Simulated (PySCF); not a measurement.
NMR shielding calculation of B2H4Cl2

B2H4Cl2 (diborane 1,1-di Cl), computed with GIAO B3LYP/pcSseg-1 NMR shielding, non-relativistic, gas phase (PySCF 2.14.0).

The geometry comes from this level: PBE0-D3(BJ)/def2-SVP. It belongs to a series of runs on one base structure; here: 1,1-di Cl. Figures and captions count atoms from 1; the log counts them from 0 in places.

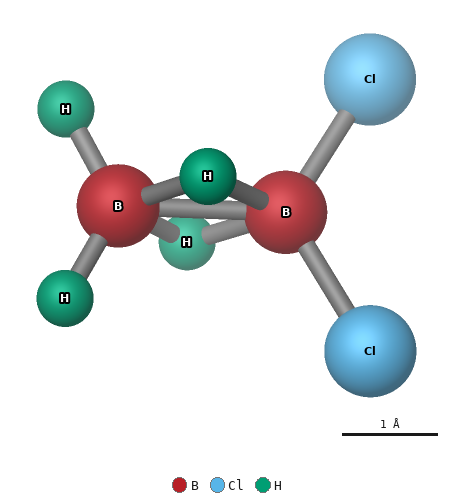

**Figure 1.** The structure as given in the input (ball-and-stick view, seen at a tilt). Bond lengths as drawn: B–B 1.77 Å, B–Cl 1.77 Å and B–H 1.20 to 1.37 Å.

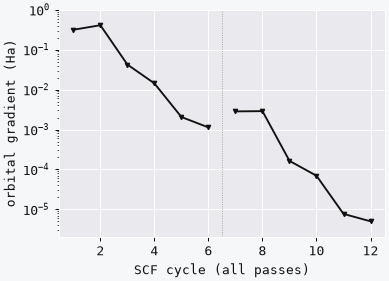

**Figure 2.** Convergence of the self-consistent field: orbital gradient against the SCF cycle. The dotted line marks the change from a coarse to the final integration grid. The first 6 cycles use a coarse grid, the final grid takes over at cycle 7, and the field converges after 12 cycles in all.

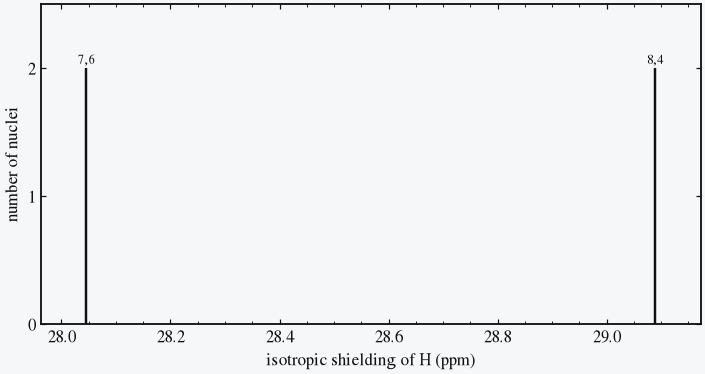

**Figure 3.** Isotropic shieldings of the hydrogen nuclei in this fixed geometry, labelled by atom number; shielding grows to the right, so chemical shift grows to the left. The least shielded is H7 (28.0 ppm), the most shielded H4 (29.1 ppm).

The input and output of the run follow.

## Input
```
{"job": {"kind": "nmr", "xc": "B3LYP", "basis": "pcSseg-1", "pop": false}, "charge": 0, "multiplicity": 1}
B      0.507095     0.355349    -0.527906
Cl     2.250684     0.087355    -0.416964
Cl    -0.122584     1.411334    -1.797623
H     -0.154525    -0.840276    -0.533097
B     -0.597045    -0.419367     0.621785
H     -1.771004    -0.200635     0.496723
H     -0.123543    -1.127837     1.467527
H      0.010932     0.734087     0.689554
```

The first line tells a small driver script what to run in PySCF; the rest is the geometry in Å.

## The program's output
```
coarse grid: 7904 points
cycle   1  E = -972.5136218806  dE =  3.185e-01  |g| = 3.152e-01  |ddm| = 2.398e+00
cycle   2  E = -972.5003888108  dE =  1.323e-02  |g| = 4.091e-01  |ddm| = 7.953e-01
cycle   3  E = -972.5434604553  dE = -4.307e-02  |g| = 4.242e-02  |ddm| = 4.322e-01
cycle   4  E = -972.5439440013  dE = -4.835e-04  |g| = 1.430e-02  |ddm| = 5.747e-02
cycle   5  E = -972.5440039518  dE = -5.995e-05  |g| = 2.057e-03  |ddm| = 1.751e-02
cycle   6  E = -972.5440049590  dE = -1.007e-06  |g| = 1.130e-03  |ddm| = 3.558e-03
final grid: 67400 points
cycle   7  E = -972.5595237815  dE = -2.313e-05  |g| = 2.846e-03  |ddm| = 1.690e-02
cycle   8  E = -972.5595238234  dE = -4.191e-08  |g| = 2.885e-03  |ddm| = 6.459e-03
cycle   9  E = -972.5595260317  dE = -2.208e-06  |g| = 1.642e-04  |ddm| = 3.261e-03
cycle  10  E = -972.5595260393  dE = -7.595e-09  |g| = 6.958e-05  |ddm| = 2.800e-04
cycle  11  E = -972.5595260406  dE = -1.388e-09  |g| = 7.715e-06  |ddm| = 7.870e-05
cycle  12  E = -972.5595260407  dE = -1.205e-11  |g| = 5.029e-06  |ddm| = 1.684e-05
converged SCF energy = -972.5595260407

GIAO shielding tensors (ppm)
atom      isotropic    diamagn.    paramagn.     s11        s22        s33       span
  0 B       68.349     190.328    -121.979     62.419     63.711     78.917     16.497
  1 Cl     775.856    1147.591    -371.735    633.339    815.234    878.995    245.656
  2 Cl     775.919    1147.591    -371.672    634.224    813.971    879.561    245.337
  3 H       29.101      29.511      -0.411     25.447     29.237     32.618      7.171
  4 B      101.798     195.065     -93.267     90.433     98.352    116.609     26.177
  5 H       28.050      28.866      -0.816     26.139     27.200     30.812      4.673
  6 H       28.041      28.847      -0.805     26.151     27.183     30.789      4.638
  7 H       29.077      29.507      -0.430     25.416     29.204     32.612      7.197
```

## Summary

- outcome: converged
- total energy: −972.559526 hartree
- HOMO: −8.85 eV
- LUMO: −1.46 eV
- dipole moment: 0.97 D
- isotropic shielding, B: 68.3 to 101.8 ppm
- isotropic shielding, Cl: 775.9 to 775.9 ppm
- isotropic shielding, H: 28.0 to 29.1 ppm
- hardware: 1 CPU thread, shared host
- wall time: 4.1 s
- peak memory: 0.7 GiB
